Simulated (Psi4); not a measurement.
# C2H2O (SMILES C=C=O) at MP2/def2-QZVPPD (density fitting, density fitting for correlation, sweep point 7)

What is the vertical singlet–triplet gap of C2H2O at MP2/def2-QZVPPD (density fitting, density fitting for correlation, sweep point 7)? 

The calculation is run with Psi4 1.11.

### Step 1. Starting point

C2H2O: 5 atoms, total charge 0, spin state singlet. As SMILES, `C=C=O`. Geometry: relaxed at PBE0-D4/def2-TZVP.

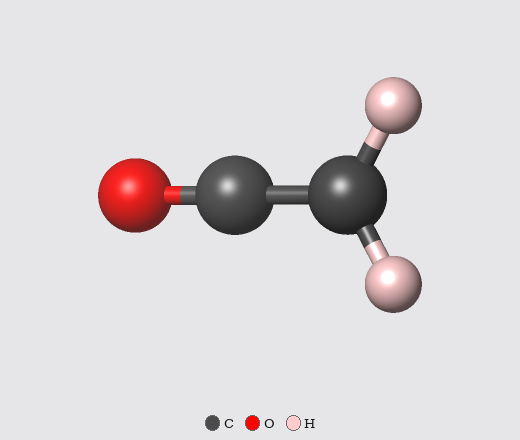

The structure, seen from a chosen angle (carbon dark grey, oxygen red, hydrogen pink).

### Step 2. A single-point energy at MP2/def2-QZVPPD (density fitting, density fitting for correlation, sweep point 7)

Contents of input.dat:

```
memory 1600 mb

molecule mol {
  0 1
  C     -0.361800     0.279000    -0.270700
  C      0.535300    -0.429800     0.362500
  O      1.329000    -1.057000     0.922700
  H     -1.204100    -0.217300    -0.729100
  H     -0.248500     1.351400    -0.326800
  symmetry c1
}

set basis def2-QZVPPD
set puream true
set scf_type df
set num_frozen_docc 3

E, wfn = energy('mp2', return_wfn=True)
print_variables()
```

Launch:

```console
$ psi4 -i input.dat -o output.dat -n 1
```

output.dat:

```text
[...]
  Running in c1 symmetry.
[...]
  Nuclear repulsion =   58.789494011643441
[...]
  Multiplicity = 1
[...]
  Nalpha       = 11
  Nbeta        = 11
[...]
    Number of basis functions: 258
[...]
   @DF-RHF iter   1:  -151.71369408872260   -8.07453e-01   1.66429e-03 DIIS/ADIIS
[...]
   @DF-RHF iter  12:  -151.79811621846181   -1.22782e-11   1.76336e-09 DIIS
[...]
    Orbital Energies [Eh]
    ---------------------
    Doubly Occupied:
       1A    -20.627358     2A    -11.381464     3A    -11.238498
       4A     -1.478146     5A     -1.055442     6A     -0.760429
       7A     -0.682439     8A     -0.658718     9A     -0.647029
      10A     -0.563582    11A     -0.367827
[...]
  @DF-RHF Final Energy:  -151.79811621846181
   => Energetics <=
    Nuclear Repulsion Energy =             58.7894940116434412
    One-Electron Energy =                -322.2533602852137733
    Two-Electron Energy =                 111.6657500551084894
    Total Energy =                       -151.7981162184618142
[...]
 Multipole Moments:
 ------------------------------------------------------------------------------------
     Multipole            Electronic (a.u.)      Nuclear  (a.u.)        Total (a.u.)
 ------------------------------------------------------------------------------------
 L = 1.  Multiply by 2.5417464519 to convert [e a0] to [Debye]
 Dipole X            :          1.8602866           -2.3341817           -0.4738951
 Dipole Y            :         -1.4699291            1.8444125            0.3744834
 Dipole Z            :          1.3130214           -1.6474784           -0.3344570
 Magnitude           :                                                    0.6904172
[...]
```

Wall time 4.5 s (1 thread of Intel Xeon Platinum 8488C (Sapphire Rapids), shared host); peak memory 0.55 GiB.

### Step 3. The triplet, same level

Contents of input.dat:

```
memory 1600 mb

molecule {
  0 3
  C     -0.361800     0.279000    -0.270700
  C      0.535300    -0.429800     0.362500
  O      1.329000    -1.057000     0.922700
  H     -1.204100    -0.217300    -0.729100
  H     -0.248500     1.351400    -0.326800
  units angstrom
  symmetry c1
}

set basis def2-QZVPPD
set reference uhf
set puream true
set scf_type df
set num_frozen_docc 3
set maxiter 150

result = energy("mp2")
```

Launch:

```console
$ psi4 -i input.dat -o output.dat -n 1
```

output.dat:

```text
[...]
  Running in c1 symmetry.
[...]
  Nuclear repulsion =   58.789494011643441
[...]
  Multiplicity = 3
[...]
  Nalpha       = 12
  Nbeta        = 10
[...]
    Number of basis functions: 258
[...]
   @DF-UHF iter   1:  -151.61957085503394   -7.13330e-01   1.36563e-03 DIIS/ADIIS
[...]
   @DF-UHF iter  16:  -151.69003894123813   -5.11591e-11   5.50960e-09 DIIS
[...]
   @S^2 Observed:                2.051513455E+00
[...]
    Orbital Energies [Eh]
    ---------------------
    Alpha Occupied:
       1A    -20.605559     2A    -11.306290     3A    -11.286282
       4A     -1.465755     5A     -1.107184     6A     -0.779705
       7A     -0.718659     8A     -0.695123     9A     -0.641767
      10A     -0.623306    11A     -0.455721    12A     -0.256671
    Alpha Virtual:
      13A      0.045459    14A      0.073681    15A      0.091743
      16A      0.095701    17A      0.110840    18A      0.149766
      19A      0.167792    20A      0.169436    21A      0.200343
      22A      0.207162    23A      0.215135    24A      0.229878
      25A      0.244838    26A      0.261749    27A      0.278940
[...]
  @DF-UHF Final Energy:  -151.69003894123813
   => Energetics <=
    Nuclear Repulsion Energy =             58.7894940116434412
    One-Electron Energy =                -322.4073107570554839
    Two-Electron Energy =                 111.9277778041738856
    Total Energy =                       -151.6900389412381287
  UHF NO Occupations:
  HONO-2 :   10  A 1.9812961
  HONO-1 :   11  A 1.0000000
[...]
 Multipole Moments:
 ------------------------------------------------------------------------------------
     Multipole            Electronic (a.u.)      Nuclear  (a.u.)        Total (a.u.)
 ------------------------------------------------------------------------------------
 L = 1.  Multiply by 2.5417464519 to convert [e a0] to [Debye]
 Dipole X            :          1.5268674           -2.3341817           -0.8073143
 Dipole Y            :         -1.2065659            1.8444125            0.6378466
 Dipole Z            :          1.0776844           -1.6474784           -0.5697940
 Magnitude           :                                                    1.1761249
[...]
```

It took 6 s on 1 thread of Intel Xeon Platinum 8488C (Sapphire Rapids), shared host; peak memory 0.55 GiB.

### Step 4. Outcome

Level: MP2/def2-QZVPPD (density fitting, density fitting for correlation, sweep point 7), 3 core orbitals frozen.

| quantity | value |
| --- | --- |
| singlet: total energy | -152.37275 Eh |
| singlet: HOMO energy (Hartree–Fock orbitals) | -10.01 eV |
| singlet: LUMO energy (Hartree–Fock orbitals) | 1.32 eV |
| singlet: HOMO–LUMO gap (Hartree–Fock orbitals) | 11.33 eV |
| singlet: correlation energy (3 core orbitals frozen) | -574.6 mEh |
| triplet: total energy | -152.22327 Eh |
| triplet: HOMO energy (Hartree–Fock orbitals) (highest over α and β) | -6.98 eV |
| triplet: LUMO energy (Hartree–Fock orbitals) (lowest over α and β) | 0.34 eV |
| triplet: correlation energy (3 core orbitals frozen) | -533.2 mEh |
| triplet: ⟨S²⟩ of the reference determinant | 2.052 |
| vertical energy of the triplet above the singlet | 4.068 eV |

**Reading.** At this shape the triplet lies 4.07 eV (392 kJ/mol) above the singlet.
